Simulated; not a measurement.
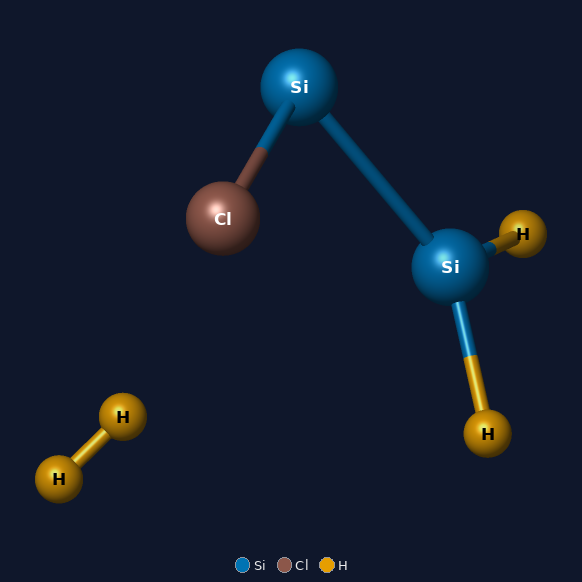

The picture shows the input geometry.

Input:

```yaml
crystal:
  periodic: [false, false, false]
  atoms:
    - {symbol: Si, position_ang: [-1.201861, -0.425735, -0.420456]}
    - {symbol: Si, position_ang: [0.188826, -1.923996, 0.478471]}
    - {symbol: Cl, position_ang: [0.669657, -0.834177, 2.406311]}
    - {symbol: H, position_ang: [-1.742714, -0.692156, -1.817496]}
    - {symbol: H, position_ang: [-1.658199, 0.968740, -0.022972]}
    - {symbol: H, position_ang: [1.529681, 1.099927, -0.363908]}
    - {symbol: H, position_ang: [2.035671, 1.681734, -0.273340]}
basis:
  gaussian: {orbitals: def2-TZVPD}
total_charge: -1
hamiltonian: {xc: pbe0, dispersion: d4}
relax: {f_tol: 0.005, max_steps: 200}
```

It was started with:

```sh
dft run in.yaml --threads 2 --pin off --events-out ev --progress --plain --max-ram 4352MiB
```

Result (its end):

```
mean field -28333.45732697 eV, -1041.2353516589 hartree, gradient 2.2e-5 eV, S^2 0.000000; 1 other end points of the search recorded, 0 dependent functions left out
the calculation of the forces begins
reference -28333.45736843 eV, -1041.2353531827 hartree; 25, 25 occupied and 143, 143 virtual orbitals, 1104 factors
Total energy: -28333.63895817 eV, -1041.2420264824 hartree
Atom 0 at    -1.249881    -0.461608    -0.454124 Å, force    -0.000709     0.000534     0.000656 eV/Å
Atom 1 at     0.155311    -1.894705     0.461643 Å, force     0.001831     0.000864     0.002550 eV/Å
Atom 2 at     0.670344    -0.768609     2.287986 Å, force    -0.002023    -0.001400    -0.004007 eV/Å
Atom 3 at    -1.877480    -0.777650    -1.782215 Å, force     0.000871    -0.000044     0.001083 eV/Å
Atom 4 at    -1.729378     0.895895    -0.025685 Å, force    -0.000272     0.000209    -0.000081 eV/Å
Atom 5 at     1.667901     1.168190    -0.272596 Å, force     0.000130    -0.000081    -0.000697 eV/Å
Atom 6 at     2.184244     1.712825    -0.228398 Å, force     0.000173    -0.000081     0.000495 eV/Å
Dipole moment:     0.078530     0.184602     0.179690 e Å
```

The PBE0-D4/def2-TZVPD run behind this (7 atoms in its input) took 53 s of wall time on 2 threads of Arm Neoverse V1. The host was shared, and the program was a development build.
